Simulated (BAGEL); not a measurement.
**One shape, several levels: triplet C2H6AlF**

Wanted: a comparison of 3 runs (ROHF/6-31G*, ROHF/def2-SVP, UHF/def2-SVP) of triplet C2H6AlF. 

Program for the calculation: BAGEL 1.2.2.

### Step 1. The molecule

The species is C2H6AlF (10 atoms), meant as a triplet with charge 0. As SMILES of the parent species, `[CH3][Al]([CH3])[F]`. Geometry: relaxed at PBE0-D4/def2-TZVP. That shape belongs to the parent species and isn't relaxed for this state.

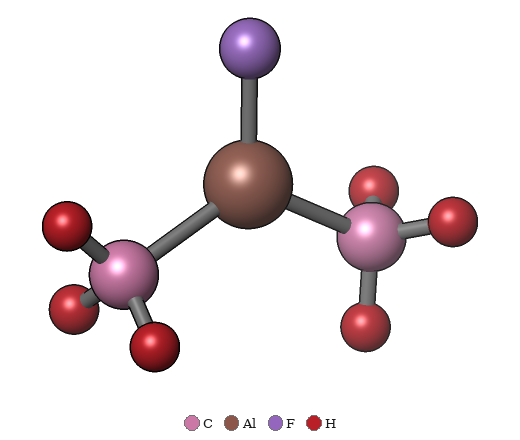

The structure, seen from a chosen angle (carbon pink, aluminium brown, fluorine purple, hydrogen red).

### Step 2. A single-point energy at ROHF/6-31G(d) (density fitting with qzvpp-jkfit, spherical functions) (run 1)

File input.json:

```json
{ "bagel": [

{
  "title": "molecule",
  "basis": "6-31gs.json",
  "df_basis": "qzvpp-jkfit",
  "angstrom": true,
  "geometry": [
    { "atom": "C", "xyz": [   -0.566700,    1.412600,   -0.858500 ] },
    { "atom": "Al", "xyz": [   -0.288600,   -0.445300,   -0.364300 ] },
    { "atom": "C", "xyz": [    0.794700,   -1.093100,    1.112200 ] },
    { "atom": "F", "xyz": [   -1.047300,   -1.600600,   -1.281300 ] },
    { "atom": "H", "xyz": [   -1.184400,    1.517100,   -1.752900 ] },
    { "atom": "H", "xyz": [   -1.054000,    1.963400,   -0.046800 ] },
    { "atom": "H", "xyz": [    0.387100,    1.917300,   -1.043800 ] },
    { "atom": "H", "xyz": [    0.189400,   -1.676700,    1.813200 ] },
    { "atom": "H", "xyz": [    1.269800,   -0.283800,    1.672000 ] },
    { "atom": "H", "xyz": [    1.583200,   -1.762300,    0.753400 ] }
  ]
},
{ "title": "rohf", "nopen": 2 },
{ "title": "print", "file": "orbitals.molden", "orbitals": true }

]}
```

The basis set 6-31G* is read from a file made from the Basis Set Exchange's data (not shown).

The run is started by

```sh
BAGEL_NUM_THREADS=1 BAGEL input.json > input.out
```

The program printed:

```text
* using 1 threads per process

  ===============================================================
  ===============================================================

  *** Geometry ***

  { "atom" : "C", "xyz" : [     -1.070908,      2.669427,     -1.622330 ] },
  { "atom" : "Al", "xyz" : [     -0.545375,     -0.841495,     -0.688427 ] },
  { "atom" : "C", "xyz" : [      1.501765,     -2.065660,      2.101753 ] },
  { "atom" : "F", "xyz" : [     -1.979110,     -3.024696,     -2.421306 ] },
  { "atom" : "H", "xyz" : [     -2.238192,      2.866904,     -3.312501 ] },
  { "atom" : "H", "xyz" : [     -1.991771,      3.710288,     -0.088439 ] },
  { "atom" : "H", "xyz" : [      0.731513,      3.623172,     -1.972496 ] },
  { "atom" : "H", "xyz" : [      0.357914,     -3.168504,      3.426451 ] },
  { "atom" : "H", "xyz" : [      2.399574,     -0.536304,      3.159622 ] },
  { "atom" : "H", "xyz" : [      2.991814,     -3.330264,      1.423720 ] },

  Number of auxiliary basis functions:      463

  Since a DF basis is specified, we compute 2- and 3-index integrals:
    o Being stored without compression. Storage requirement is 0.019 GB

  Number of basis functions:       72
  Number of electrons      :       40

    * METHOD: MOLECULE                             0.34

  *** Open-shell HF ***

  === Nuclear Repulsion ===
   153.3243747106

      * DIIS with orbital gradients will be used.

  === ROHF iteration (6-31gs.json) ===
      0       -420.18466177          0.04109896           0.14
      1       -420.32074118          0.02695624           0.14
      2       -420.36424642          0.01703208           0.14
      3       -420.39405874          0.00122774           0.14
      4       -420.39478370          0.00051956           0.14
      5       -420.39509456          0.00026998           0.14
[... 52 lines of this table left out ...]
     58       -420.39535713          0.00000001           0.14
     59       -420.39535713          0.00000001           0.14
    * SCF iteration converged.

    * S^2 (ROHF) is 2.0000

    * Permanent dipole moment:
           (   -0.511493,    -0.748994,    -0.556154) a.u.

    * METHOD: ROHF                                 8.47

    * METHOD: PRINT                                0.02

  ===============================================================
```

Wall time 9 s (1 thread of Arm Neoverse N1, shared host); peak memory 0.099 GiB.

### Step 3. The energy at ROHF/def2-SVP (density fitting with qzvpp-jkfit) (run 2)

File hf.json:

```json
{ "bagel" : [

{
  "title" : "molecule",
  "basis" : "svp",
  "df_basis" : "qzvpp-jkfit",
  "angstrom" : true,
  "geometry" : [
    { "atom" : "C", "xyz" : [      -0.566700,       1.412600,      -0.858500 ] },
    { "atom" : "Al", "xyz" : [      -0.288600,      -0.445300,      -0.364300 ] },
    { "atom" : "C", "xyz" : [       0.794700,      -1.093100,       1.112200 ] },
    { "atom" : "F", "xyz" : [      -1.047300,      -1.600600,      -1.281300 ] },
    { "atom" : "H", "xyz" : [      -1.184400,       1.517100,      -1.752900 ] },
    { "atom" : "H", "xyz" : [      -1.054000,       1.963400,      -0.046800 ] },
    { "atom" : "H", "xyz" : [       0.387100,       1.917300,      -1.043800 ] },
    { "atom" : "H", "xyz" : [       0.189400,      -1.676700,       1.813200 ] },
    { "atom" : "H", "xyz" : [       1.269800,      -0.283800,       1.672000 ] },
    { "atom" : "H", "xyz" : [       1.583200,      -1.762300,       0.753400 ] }
  ]
},

{ "title" : "rohf", "nopen" : 2 },

{ "title" : "print", "file" : "orbitals.molden", "orbitals" : true }

]}
```

The run is started by

```sh
BAGEL_NUM_THREADS=1 BAGEL hf.json > hf.out
```

The program printed:

```text
* using 1 threads per process

  ===============================================================
  ===============================================================

  *** Geometry ***

  { "atom" : "C", "xyz" : [     -1.070908,      2.669427,     -1.622330 ] },
  { "atom" : "Al", "xyz" : [     -0.545375,     -0.841495,     -0.688427 ] },
  { "atom" : "C", "xyz" : [      1.501765,     -2.065660,      2.101753 ] },
  { "atom" : "F", "xyz" : [     -1.979110,     -3.024696,     -2.421306 ] },
  { "atom" : "H", "xyz" : [     -2.238192,      2.866904,     -3.312501 ] },
  { "atom" : "H", "xyz" : [     -1.991771,      3.710288,     -0.088439 ] },
  { "atom" : "H", "xyz" : [      0.731513,      3.623172,     -1.972496 ] },
  { "atom" : "H", "xyz" : [      0.357914,     -3.168504,      3.426451 ] },
  { "atom" : "H", "xyz" : [      2.399574,     -0.536304,      3.159622 ] },
  { "atom" : "H", "xyz" : [      2.991814,     -3.330264,      1.423720 ] },

  Number of auxiliary basis functions:      463

  Since a DF basis is specified, we compute 2- and 3-index integrals:
    o Being stored without compression. Storage requirement is 0.030 GB

  Number of basis functions:       90
  Number of electrons      :       40

    * METHOD: MOLECULE                             0.36

  *** Open-shell HF ***

  === Nuclear Repulsion ===
   153.3243747106

      * DIIS with orbital gradients will be used.

  === ROHF iteration (svp) ===
      0       -419.97167198          0.03392775           0.18
      1       -420.12572560          0.02153011           0.18
      2       -420.17044575          0.01312690           0.18
      3       -420.19881289          0.00118392           0.18
      4       -420.19948288          0.00048754           0.18
      5       -420.19972554          0.00018002           0.18
[... 47 lines of this table left out ...]
     53       -420.19989056          0.00000001           0.18
     54       -420.19989056          0.00000001           0.18
    * SCF iteration converged.

    * S^2 (ROHF) is 2.0000

    * Permanent dipole moment:
           (   -0.564882,    -0.834430,    -0.615791) a.u.

    * METHOD: ROHF                                10.30

    * METHOD: PRINT                                0.04

  ===============================================================
```

Wall time 11 s (1 thread of Arm Neoverse N1, shared host); peak memory 0.12 GiB.

### Step 4. The energy at UHF/def2-SVP (density fitting with qzvpp-jkfit) (run 3)

File job.json:

```json
{ "bagel": [

{
  "title": "molecule",
  "basis": "svp",
  "df_basis": "qzvpp-jkfit",
  "angstrom": true,
  "geometry": [
    { "atom": "C", "xyz": [   -0.566700,    1.412600,   -0.858500 ] },
    { "atom": "Al", "xyz": [   -0.288600,   -0.445300,   -0.364300 ] },
    { "atom": "C", "xyz": [    0.794700,   -1.093100,    1.112200 ] },
    { "atom": "F", "xyz": [   -1.047300,   -1.600600,   -1.281300 ] },
    { "atom": "H", "xyz": [   -1.184400,    1.517100,   -1.752900 ] },
    { "atom": "H", "xyz": [   -1.054000,    1.963400,   -0.046800 ] },
    { "atom": "H", "xyz": [    0.387100,    1.917300,   -1.043800 ] },
    { "atom": "H", "xyz": [    0.189400,   -1.676700,    1.813200 ] },
    { "atom": "H", "xyz": [    1.269800,   -0.283800,    1.672000 ] },
    { "atom": "H", "xyz": [    1.583200,   -1.762300,    0.753400 ] }
  ]
},
{
  "title": "uhf",
  "nopen": 2
},
{
  "title": "print",
  "file": "orbitals.molden",
  "orbitals": true
}

]}
```

The run is started by

```sh
BAGEL_NUM_THREADS=1 BAGEL job.json > job.out
```

The program printed:

```text
* using 1 threads per process

  ===============================================================
  ===============================================================

  *** Geometry ***

  { "atom" : "C", "xyz" : [     -1.070908,      2.669427,     -1.622330 ] },
  { "atom" : "Al", "xyz" : [     -0.545375,     -0.841495,     -0.688427 ] },
  { "atom" : "C", "xyz" : [      1.501765,     -2.065660,      2.101753 ] },
  { "atom" : "F", "xyz" : [     -1.979110,     -3.024696,     -2.421306 ] },
  { "atom" : "H", "xyz" : [     -2.238192,      2.866904,     -3.312501 ] },
  { "atom" : "H", "xyz" : [     -1.991771,      3.710288,     -0.088439 ] },
  { "atom" : "H", "xyz" : [      0.731513,      3.623172,     -1.972496 ] },
  { "atom" : "H", "xyz" : [      0.357914,     -3.168504,      3.426451 ] },
  { "atom" : "H", "xyz" : [      2.399574,     -0.536304,      3.159622 ] },
  { "atom" : "H", "xyz" : [      2.991814,     -3.330264,      1.423720 ] },

  Number of auxiliary basis functions:      463

  Since a DF basis is specified, we compute 2- and 3-index integrals:
    o Being stored without compression. Storage requirement is 0.030 GB

  Number of basis functions:       90
  Number of electrons      :       40

    * METHOD: MOLECULE                             0.35

  *** Open-shell HF ***

  === Nuclear Repulsion ===
   153.3243747106

      * DIIS with orbital gradients will be used.

  === UHF iteration (svp) ===
      0       -419.97167198          0.03392775           0.18
      1       -420.13270270          0.02154795           0.18
      2       -420.17980537          0.01316101           0.18
      3       -420.20817865          0.00124403           0.18
      4       -420.20921775          0.00052466           0.18
      5       -420.20950274          0.00018049           0.18
[... 40 lines of this table left out ...]
     46       -420.20956322          0.00000001           0.18
     47       -420.20956322          0.00000001           0.18
    * SCF iteration converged.

    * S^2 (UHF) is 2.0349

    * Permanent dipole moment:
           (   -0.587704,    -0.840896,    -0.674722) a.u.

    * METHOD: UHF                                  8.88

    * METHOD: PRINT                                0.03

  ===============================================================
```

It took 9.6 s on 1 thread of Arm Neoverse N1, shared host; peak memory 0.12 GiB.

### Step 5. Overview of the runs

| run | level | energy (Eh) | dipole moment (D) | ⟨S²⟩ | wall time |
| --- | --- | --- | --- | --- | --- |
| 1 | ROHF/6-31G* (density fitting with qzvpp-jkfit, spherical functions) | -420.395357 | 2.70 | 2.000 | 9 s |
| 2 | ROHF/def2-SVP (density fitting with qzvpp-jkfit) | -420.199891 | 3.00 | 2.000 | 11 s |
| 3 | UHF/def2-SVP (density fitting with qzvpp-jkfit) | -420.209563 | 3.12 | 2.035 | 9.6 s |

### Step 6. Results

| quantity | value |
| --- | --- |
| run 3: total energy | -420.20956 Eh |
| run 3: dipole moment | 3.12 D |
| run 3: ⟨S²⟩ | 2.035 |

The dipole moment (its size) runs from 2.70 D (ROHF/6-31G*) to 3.12 D (UHF/def2-SVP). The two ends differ in method and basis. All runs together took 30 s, the longest 11 s.
